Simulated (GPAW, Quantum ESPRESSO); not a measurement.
## Core-hole calculation of the C K edge in MgNi3C (Pm-3m)

Aim: the C K edge of MgNi3C (Pm-3m) by two routes, a Lanczos recursion (XSpectra) and a sum over empty bands (GPAW), to see which features are robust.

Calculated with Quantum ESPRESSO 7.5; core-hole supercells, plane-wave PAW LDA (first program; GPAW 26.7.0 follows as the second).

### Step 1. The starting structure

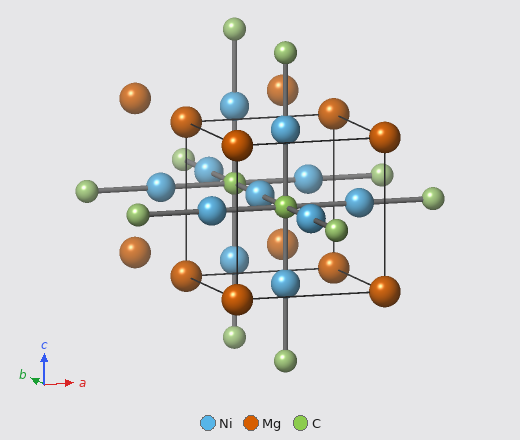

Start, viewed slightly off an axis; nickel blue, magnesium orange, carbon green. 1×2×1 cells are drawn. Some periodic images of atoms are drawn too.

### Step 2. Ground state of the crystal (Quantum ESPRESSO)

The ground state comes first: it tells whether the system has a gap, which decides how the excited electron is treated.

File scf.in:

```
&control
   calculation='scf', prefix='x', pseudo_dir='../pp', outdir='tmp', tprnfor=.true.
/
&system
   ibrav=0, nat=5, ntyp=3, nbnd=30
   ecutwfc=58, ecutrho=430
   occupations='smearing', smearing='mv', degauss=0.015
   nspin=2
   starting_magnetization(1)=0.20
/
&electrons
   conv_thr=5.0e-08, electron_maxstep=120
   mixing_beta=0.3, mixing_mode='local-TF'
/
ATOMIC_SPECIES
Ni 1.0 Ni.lda-n-kjpaw.UPF
Mg 1.0 Mg.lda-spnl-kjpaw.UPF
C3 1.0 C.lda-n-kjpaw.UPF
CELL_PARAMETERS angstrom
  3.80890000 0.00000000 0.00000000
  0.00000000 3.80890000 0.00000000
  0.00000000 0.00000000 3.80890000
ATOMIC_POSITIONS crystal
Ni   0.50000000 0.50000000 0.00000000
Ni   0.50000000 0.00000000 0.50000000
Ni   0.00000000 0.50000000 0.50000000
Mg   0.00000000 0.00000000 0.00000000
C3   0.50000000 0.50000000 0.50000000
K_POINTS automatic
7 7 7 0 0 0
```

File Ni.lda-n-kjpaw.ld1.in:

```
&input
   title='Ni', zed=28., rel=1, iswitch=3, dft='PZ',
   config='[Ar] 4s2 4p0 3d8'
/
&inputp
   file_pseudopw='Ni.lda-n-kjpaw.UPF', author='',
   lpaw=.true.,
   pseudotype=3,
   lloc=-1,
   rcloc=2.1,
   which_augfun='PSQ',
   rmatch_augfun_nc=.true.,
   nlcc=.true.,
   new_core_ps=.true.,
   rcore=1.0,
   tm=.true.,
   lgipaw_reconstruction=.true., use_paw_as_gipaw=.true.
/
6
4S 1 0 2.00  0.00  1.30  2.20  0.0
4S 1 0 0.00  6.30  1.30  2.20  0.0
4P 2 1 0.00  0.00  1.30  2.20  0.0
4P 2 1 0.00  6.50  1.30  2.20  0.0
3D 3 2 8.00  0.00  1.30  1.80  0.0
3D 3 2 0.00 -0.40  1.30  1.80  0.0
```

File Mg.lda-spnl-kjpaw.ld1.in:

```
&input
   title='Mg', zed=12., rel=1, iswitch=3, dft='PZ',
   config='[Ne] 3s2.0 3p0 3d-1'
/
&inputp
   file_pseudopw='Mg.lda-spnl-kjpaw.UPF', author='',
   lpaw=.true.,
   pseudotype=3,
   lloc=2,
   which_augfun='PSQ',
   rmatch_augfun_nc=.true.,
   nlcc=.true.,
   new_core_ps=.true.,
   rcore=0.5,
   tm=.true.,
   lgipaw_reconstruction=.true., use_paw_as_gipaw=.true.
/
5
2S  1  0  2.00  0.00  0.70  1.40  0.0
3S  2  0  2.00  0.00  0.70  1.40  0.0
2P  2  1  6.00  0.00  0.90  1.30  0.0
2P  2  1  0.00 -3.05  0.90  1.30  0.0
3D  3  2  0.00  1.00  1.20  1.20  0.0
```

File C.lda-n-kjpaw.ld1.in:

```
&input
   title='C', zed=6., rel=1, iswitch=3, dft='PZ',
   config='[He] 2s2 2p2'
/
&inputp
   file_pseudopw='C.lda-n-kjpaw.UPF', author='',
   lpaw=.true.,
   pseudotype=3,
   lloc=-1,
   rcloc=0.9,
   which_augfun='PSQ',
   rmatch_augfun_nc=.true.,
   nlcc=.true.,
   new_core_ps=.true.,
   rcore=0.7,
   tm=.true.,
   lgipaw_reconstruction=.true., use_paw_as_gipaw=.true.
/
4
2S  1  0  2.00  0.00  1.00  1.20  0.0
2S  1  0  0.00  3.00  1.00  1.20  0.0
2P  2  1  2.00  0.00  0.90  1.40  0.0
2P  2  1  0.00  0.05  0.90  1.40  0.0
```

On the command line:

```sh
> OMP_NUM_THREADS=1 mpirun --oversubscribe --bind-to none -np 4 pw.x -nk 4 -in scf.in > scf.out
```

Log:

```text
     [... banner and references ...]
using ibrav=0 with symmetry is DISCOURAGED, use correct ibrav instead

     G-vector sticks info
     --------------------

     Using Slab Decomposition

     bravais-lattice index     =            0
     lattice parameter (alat)  =       7.1978  a.u.
     unit-cell volume          =     372.9025 (a.u.)^3
     number of atoms/cell      =            5
     number of atomic types    =            3
     number of electrons       =        44.00
     number of Kohn-Sham states=           30
     kinetic-energy cutoff     =      58.0000  Ry
     charge density cutoff     =     430.0000  Ry
     scf convergence threshold =      5.0E-08
     mixing beta               =       0.3000
     number of iterations used =            8  local-TF  mixing
     Exchange-correlation= SLA  PZ   NOGX NOGC
                           (   1   1   0   0   0   0   0)

     celldm(1)=   7.197778  celldm(2)=   0.000000  celldm(3)=   0.000000
     celldm(4)=   0.000000  celldm(5)=   0.000000  celldm(6)=   0.000000

     crystal axes: (cart. coord. in units of alat)
               a(1) = (   1.000000   0.000000   0.000000 )
               a(2) = (   0.000000   1.000000   0.000000 )
               a(3) = (   0.000000   0.000000   1.000000 )

     reciprocal axes: (cart. coord. in units 2 pi/alat)
               b(1) = (  1.000000  0.000000  0.000000 )
               b(2) = (  0.000000  1.000000  0.000000 )
               b(3) = (  0.000000  0.000000  1.000000 )

     PseudoPot. #1 for Ni:     Pseudo is Projector augmented-wave + core cor, Zval = 10.0

     PseudoPot. #2 for Mg:     Pseudo is Projector augmented-wave + core cor, Zval = 10.0

     ../pp/C.lda-n-kjpaw.UPF
     Pseudo is Projector augmented-wave + core cor, Zval =  4.0
     Shape of augmentation charge: PSQ
     Using radial grid of 1073 points,  4 beta functions with:
                l(1) =   0
                l(2) =   0
                l(3) =   1
                l(4) =   1
     Q(r) pseudized with 0 coefficients

     atomic species   valence    mass     pseudopotential
     Ni               10.00     1.00000     Ni( 1.00)
     Mg               10.00     1.00000     Mg( 1.00)
     C3                4.00     1.00000     C ( 1.00)

     Starting magnetic structure
     atomic species   magnetization
     Ni              0.200
     Mg              0.000
     C3              0.000

     48 Sym. Ops., with inversion, found

   Cartesian axes

     site n.     atom                  positions (alat units)
         1        Ni     tau(   1) = (   0.5000000   0.5000000   0.0000000  )
         2        Ni     tau(   2) = (   0.5000000   0.0000000   0.5000000  )
         3        Ni     tau(   3) = (   0.0000000   0.5000000   0.5000000  )
         4        Mg     tau(   4) = (   0.0000000   0.0000000   0.0000000  )
         5        C3     tau(   5) = (   0.5000000   0.5000000   0.5000000  )

     number of k points=    20  Marzari-Vanderbilt smearing, width (Ry)=  0.0150
                       cart. coord. in units 2pi/alat
        k(    1) = (   0.0000000   0.0000000   0.0000000), wk =   0.0029155
        k(    2) = (   0.0000000   0.0000000   0.1428571), wk =   0.0174927
        k(    3) = (   0.0000000   0.0000000   0.2857143), wk =   0.0174927
        k(    4) = (   0.0000000   0.0000000   0.4285714), wk =   0.0174927
        k(    5) = (   0.0000000   0.1428571   0.1428571), wk =   0.0349854
[...]
k(   18) = (   0.2857143   0.2857143   0.4285714), wk =   0.0699708
        k(   19) = (   0.2857143   0.4285714   0.4285714), wk =   0.0699708
        k(   20) = (   0.4285714   0.4285714   0.4285714), wk =   0.0233236

     Dense  grid:    56115 G-vectors     FFT dimensions: (  48,  48,  48)

     Smooth grid:    22143 G-vectors     FFT dimensions: (  36,  36,  36)

     Generating pointlists ...
[...]
iteration # 13     ecut=    58.00 Ry     beta= 0.30
     Davidson diagonalization with overlap
     ethr =  9.25E-10,  avg # of iterations =  4.5

     total energy              =    -700.03373775 Ry
     estimated scf accuracy    <       0.00000029 Ry

     total magnetization       =     0.02 Bohr mag/cell
     absolute magnetization    =     0.02 Bohr mag/cell

     iteration # 14     ecut=    58.00 Ry     beta= 0.30
     Davidson diagonalization with overlap
     ethr =  6.50E-10,  avg # of iterations =  3.6

     total energy              =    -700.03374388 Ry
     estimated scf accuracy    <       0.00000017 Ry

     total magnetization       =    -0.01 Bohr mag/cell
     absolute magnetization    =     0.01 Bohr mag/cell

     iteration # 15     ecut=    58.00 Ry     beta= 0.30
     Davidson diagonalization with overlap
     ethr =  3.92E-10,  avg # of iterations =  2.1

     Magnetic moment per site  (integrated on atomic sphere of radius R)
     atom   1 (R=0.206)  charge=  7.4351  magn=  0.0004
     atom   2 (R=0.206)  charge=  7.4351  magn=  0.0004
     atom   3 (R=0.206)  charge=  7.4351  magn=  0.0004
     atom   4 (R=0.292)  charge=  8.7421  magn= -0.0000
     atom   5 (R=0.206)  charge=  2.8585  magn=  0.0001

     End of self-consistent calculation

 ------ SPIN UP ------------

          k = 0.0000 0.0000 0.0000 (  2801 PWs)   bands (ev):

   -62.8788 -30.2882 -30.2882 -30.2882  -2.0483   5.1214   7.9524   7.9524
     7.9524   8.0191   8.0191   8.0191   8.3343   8.3343   9.7011   9.7011
    10.0134  10.0134  10.0134  10.6481  10.6481  10.6481  10.9254  14.6748
    16.3731  16.3731  16.6430  16.6430  16.6430  22.9820

          k = 0.0000 0.0000 0.1429 (  2801 PWs)   bands (ev):

   -62.8788 -30.2887 -30.2881 -30.2881  -1.9221   5.1771   7.1521   7.5549
     7.5549   8.0527   8.3433   8.3433   8.3681   8.4583   9.7022   9.9237
[...]
15.6187  16.4547  16.7404  16.7404  17.9453  21.8428

          k = 0.0000 0.0000 0.2857 (  2790 PWs)   bands (ev):

[...]
15.3403  16.7213  16.9399  16.9399  19.9450  19.9830

          k = 0.0000 0.0000 0.4286 (  2802 PWs)   bands (ev):

[...]
15.4306  17.0555  17.0555  17.1821  18.6271  19.7978

          k = 0.0000 0.1429 0.1429 (  2791 PWs)   bands (ev):

[...]
15.5585  15.8431  16.8442  17.5177  18.6262  20.1381

[...]
------ SPIN DOWN ----------

[...]
k = 0.2857 0.2857 0.4286 (  2774 PWs)   bands (ev):

[...]
13.8309  14.7045  18.0211  18.4344  19.2337  19.9050

          k = 0.2857 0.4286 0.4286 (  2782 PWs)   bands (ev):

[...]
13.9153  13.9168  17.2131  18.7549  20.1038  20.1687

          k = 0.4286 0.4286 0.4286 (  2788 PWs)   bands (ev):

   -62.8786 -30.2901 -30.2901 -30.2901   0.2734   4.5045   4.5045   4.5621
     7.5657   8.7870   8.9524   8.9524   9.2720   9.2720   9.3531   9.8541
     9.8541  10.0590  10.3620  10.3620  10.7156  11.1591  11.1591  12.7163
    12.7163  13.0247  16.3087  20.2582  20.5672  20.5672

     the Fermi energy is    11.4054 ev

!    total energy              =    -700.03374458 Ry
     total all-electron energy =     -9584.872021 Ry
     estimated scf accuracy    <          6.6E-09 Ry
     smearing contrib. (-TS)   =      -0.00050891 Ry
     internal energy E=F+TS    =    -700.03323567 Ry

     The total energy is F=E-TS. E is the sum of the following terms:
     one-electron contribution =    -133.70805673 Ry
     hartree contribution      =     113.42562692 Ry
     xc contribution           =    -144.85485940 Ry
     ewald contribution        =    -273.21213087 Ry
     one-center paw contrib.   =    -261.68381560 Ry

     total magnetization       =     0.00 Bohr mag/cell
     absolute magnetization    =     0.00 Bohr mag/cell

     convergence has been achieved in  15 iterations

     Forces acting on atoms (cartesian axes, Ry/au):

     atom    1 type  1   force =     0.00000000    0.00000000    0.00000000
     atom    2 type  1   force =     0.00000000    0.00000000    0.00000000
     atom    3 type  1   force =     0.00000000    0.00000000    0.00000000
     atom    4 type  2   force =     0.00000000    0.00000000    0.00000000
     atom    5 type  3   force =     0.00000000    0.00000000    0.00000000

     Total force =     0.000000     Total SCF correction =     0.000000

     XML data file, charge density, pseudopotentials, collected wavefunctions

=------------------------------------------------------------------------------=
   JOB DONE.
=------------------------------------------------------------------------------=
```

Wall time 27 s (4 MPI ranks of Arm Neoverse V1, shared host); peak memory 0.15 GiB.

Absorbing atoms carry a label of their own (element plus a letter or digit), as the spectrum program needs them as separate species.

The mesh shows no gap, so the system is treated as a metal and the core electron is put at the Fermi level (neutral cell).

### Step 3. Spectrum without a core hole, C atom 5 (Quantum ESPRESSO)

Without a hole the spectrum is the empty density of states of the right symmetry on the absorber, weighted by matrix elements. It needs only the small cell and serves as the baseline.

The absorber has 6 Ni at 1.90 Å (octahedral, site symmetry m-3m).

File xspectra.in:

```
&input_xspectra
   calculation='xanes_dipole', edge='K'
   prefix='x', outdir='tmp', xiabs=3, xe0=11.4054
   xonly_plot=.false., x_save_file='xanes.sav'
   xniter=3000, xcheck_conv=20, xerror=0.005
   xcoordcrys=.false., xepsilon(1)=1, xepsilon(2)=0, xepsilon(3)=0
/
&plot
   xnepoint=413, xemin=-10, xemax=45, terminator=.true., cut_occ_states=.true.
   xgamma=0.4
/
&pseudos
   filecore='../C.wfc'
/
&cut_occ
   cut_desmooth=0.1, cut_stepl=0.05, cut_stepu=0.05, cut_ierror=1e-5
/
8 8 8 0 0 0
```

On the command line:

```sh
> OMP_NUM_THREADS=1 mpirun --oversubscribe --bind-to none -np 4 xspectra.x -nk 4 -in xspectra.in > xspectra.out
```

Log:

```text
     [... banner and references ...]
Reading input_file

     calculation: xanes_dipole

     xepsilon  [cartesian coordinates]:   1.000000   0.000000   0.000000

     xonly_plot: FALSE
        => complete calculation: Lanczos + spectrum plot

     filecore (core-wavefunction file): ../C.wfc

     main plot parameters:
        cut_occ_states: TRUE
        gamma_mode:  constant
        -> using xgamma [eV]:  0.40
        xemin [eV]: -10.00
        xemax [eV]:  45.00
        xnepoint:  413
        xe0 [eV]:  11.405400 (energy zero read in input file)

[...]
Results of STEP 1 successfully written in x_save_file
     x_save_file name:
     ->  xanes.sav
     x_save_file version:  2

     ... End STEP 1 ...

     ... Begin STEP 2 ...

     The spectrum is calculated using the following parameters:
        xe0 [eV]:   11.4054
        the occupied states are elimintate from the spectrum
        xemin [eV]: -10.00
        xemax [eV]:  45.00
        xnepoint:  413
        constant broadening parameter [eV]:    0.400
        Core level energy [eV]:  -284.2
         (from electron binding energy of neutral atoms in X-ray data booklet)

     Cross-section successfully written in xanes.dat

     ... End STEP 2 ...

                                END JOB XSpectra
```

Elapsed: 2.3 min, on 4 MPI ranks; peak memory 0.14 GiB; 9.1 min of CPU time.

The C K spectrum, C atom 5, no core hole (energy from the energy zero of the input (xe0, at the border of filled and empty states); intensity scaled to a mean of 1 over the first 20 eV; the points at xe0, where the cut of filled states can leave a spike, are interpolated):

```
E (eV)  intensity
  -2.0       0.07
  -0.5       0.25
   1.0       1.02
   2.5       0.72
   4.0       1.76
   5.5       1.36
   7.0       1.66
   8.5       1.69
  10.0       0.45
  11.5       0.31
  13.0       0.36
  14.5       0.48
  16.0       0.93
  17.5       1.83
  19.0       0.91
  20.5       0.85
  22.0       0.96
  23.5       0.77
  25.0       0.65
  26.5       0.88
  28.0       0.52
  29.5       0.48
  31.0       0.28
```

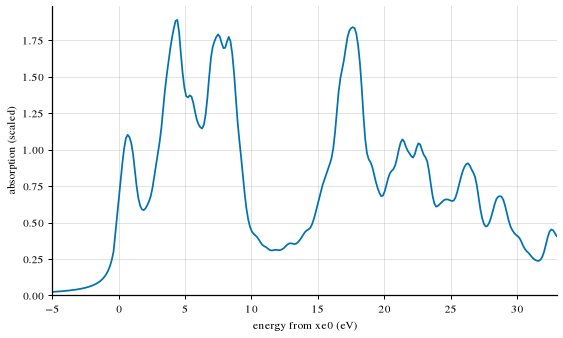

The C K edge, C atom 5, no core hole: main maxima at 4.4, 7.5 and 17.6 eV.

Main maxima below 24 eV (height): 0.7 eV (1.10), 4.4 eV (1.89), 7.5 eV (1.79), 8.3 eV (1.77), 17.6 eV (1.84) and 21.4 eV (1.07). A K edge sees empty p states; the first features are C p mixed into the empty d states of the Ni neighbours, and the broad ones above probably into the cations' higher empty bands.

### Step 4. Another broadening

The final state's lifetime shortens with energy, so measured features broaden above the edge; the saved Lanczos coefficients are redrawn with a width that grows.

File xspectra_plot.in:

```
&input_xspectra
   calculation='xanes_dipole', edge='K'
   prefix='x', outdir='tmp', xiabs=3, xe0=11.4054
   xonly_plot=.true., x_save_file='xanes.sav'
   xniter=3000, xcheck_conv=20, xerror=0.005
   xcoordcrys=.false., xepsilon(1)=1, xepsilon(2)=0, xepsilon(3)=0
/
&plot
   xnepoint=413, xemin=-10, xemax=45, terminator=.true., cut_occ_states=.true.
   gamma_mode='variable', gamma_energy(1)=4, gamma_energy(2)=25, gamma_value(1)=0.3, gamma_value(2)=2.5
/
&pseudos
   filecore='../C.wfc'
/
&cut_occ
   cut_desmooth=0.1, cut_stepl=0.05, cut_stepu=0.05, cut_ierror=1e-5
/
8 8 8 0 0 0
```

On the command line:

```sh
> OMP_NUM_THREADS=1 xspectra.x -in xspectra_plot.in > xspectra_plot.out
```

Log:

```text
     [... banner and references ...]
Reading input_file
     -------------------------------------------------------------------------

     calculation: xanes_dipole

     xonly_plot: TRUE
        => only the spectrum plot

     main plot parameters:
        cut_occ_states: TRUE
        gamma_mode:  variable
        -> first, constant up to point ( 4.00, 0.30) [eV]
        -> then, linear up to point (25.00, 2.50) [eV]
        -> finally, constant up to xemax
        xemin [eV]: -10.00
        xemax [eV]:  45.00
        xnepoint:  413
[...]
xemin [eV]: -10.00
        xemax [eV]:  45.00
        xnepoint:  413
        energy-dependent broadening parameter:
         -> first, constant up to point ( 4.00, 0.30) [eV]
         -> then, linear up to point (25.00, 2.50) [eV]
         -> finally, constant up to xemax
        Core level energy [eV]:  -284.2
         (from electron binding energy of neutral atoms in X-ray data booklet)

     Cross-section successfully written in xanes.dat

     -------------------------------------------------------------------------
                                END JOB XSpectra
     -------------------------------------------------------------------------
[key lines of the parts left out:]
Fermi level [eV]:  11.7228
```

It took 10 s on 1 MPI rank; peak memory 0.11 GiB.

With a Lorentzian half width 0.3 eV up to 4 eV, rising linearly to 2.5 eV at 25 eV, the maxima are 0.7 eV (1.23), 4.4 eV (2.02), 7.5 eV (1.63) and 17.4 eV (1.15).

### Step 5. Reference energy of the supercell (Quantum ESPRESSO)

The photon energy needs a difference of total energies, so the cell and mesh of the coming hole run are first run without a hole.

File scf.in:

```
&control
   calculation='scf', prefix='x', pseudo_dir='../pp', outdir='tmp', tprnfor=.true.
/
&system
   ibrav=0, nat=10, ntyp=3, nbnd=60
   ecutwfc=58, ecutrho=430
   occupations='smearing', smearing='mv', degauss=0.015
   nspin=2
   starting_magnetization(1)=0.20
/
&electrons
   conv_thr=1.0e-07, electron_maxstep=120
   mixing_beta=0.3, mixing_mode='local-TF'
/
ATOMIC_SPECIES
Ni 1.0 Ni.lda-n-kjpaw.UPF
Mg 1.0 Mg.lda-spnl-kjpaw.UPF
C 1.0 C.lda-n-kjpaw.UPF
CELL_PARAMETERS angstrom
  3.80890000 0.00000000 3.80890000
  0.00000000 3.80890000 3.80890000
  -3.80890000 0.00000000 3.80890000
ATOMIC_POSITIONS crystal
Ni   0.00000000 0.50000000 0.50000000
Ni   0.50000000 0.50000000 0.00000000
Ni   0.50000000 0.00000000 0.00000000
Ni   0.00000000 0.00000000 0.50000000
Ni   0.00000000 0.50000000 0.00000000
Ni   0.50000000 0.50000000 0.50000000
Mg   0.00000000 0.00000000 0.00000000
Mg   0.50000000 0.00000000 0.50000000
C    0.25000000 0.50000000 0.75000000
C    0.75000000 0.50000000 0.25000000
K_POINTS automatic
7 7 7 0 0 0
```

On the command line:

```sh
> OMP_NUM_THREADS=1 mpirun --oversubscribe --bind-to none -np 4 pw.x -nk 4 -in scf.in > scf.out
```

Log:

```text
     [... banner and references ...]
[banner, memory and clock lines left out]
Found identity + ( -0.5000  0.0000  0.5000) symmetry
     This is a supercell, fractional translations are disabled
     using ibrav=0 with symmetry is DISCOURAGED, use correct ibrav instead

     G-vector sticks info

     bravais-lattice index     =            0
     lattice parameter (alat)  =      10.1792  a.u.
[...]
atom    2 type  1   force =     0.00000000    0.00000000    0.00000000
     atom    3 type  1   force =    -0.00000000    0.00000000    0.00000000
[...]
atom    9 type  3   force =    -0.00000000    0.00000000    0.00000000
     atom   10 type  3   force =     0.00000000   -0.00000000   -0.00000000

     Total force =     0.000000     Total SCF correction =     0.000000

     XML data file, charge density, pseudopotentials, collected wavefunctions
[key lines of the parts left out:]
!    total energy              =   -1400.06798273 Ry
total magnetization       =    -0.00 Bohr mag/cell
the Fermi energy is    11.4021 ev
convergence has been achieved in  14 iterations
```

Wall time 2.2 min (4 MPI ranks); peak memory 0.31 GiB; 8.6 min of CPU time.

Reference energy: -260817.661 eV with the cores included.

[end of part 1 of 4]

[Banner, clock and machine lines of the logs are left out without a mark of their own.]

[Logs are printed without paths, hosts, clocks, repeated set-up lines and the standing remarks that a program may print on its own settings, such as how far it seeks lower states.]

[Hosts, paths, dates, database ids (printed as entryN), source tags and the programs' standing remarks are cut or masked in the printed files.]

[Lists of maxima count a maximum above −3 eV only where it reaches 4 % of the highest in the window and stands out from its surroundings by 2 % of it (1.5 % where it reaches 55 %); shoulders and weaker maxima are passed over, and of the rest the first, up to two pre-edge ones and the few strongest are named.]
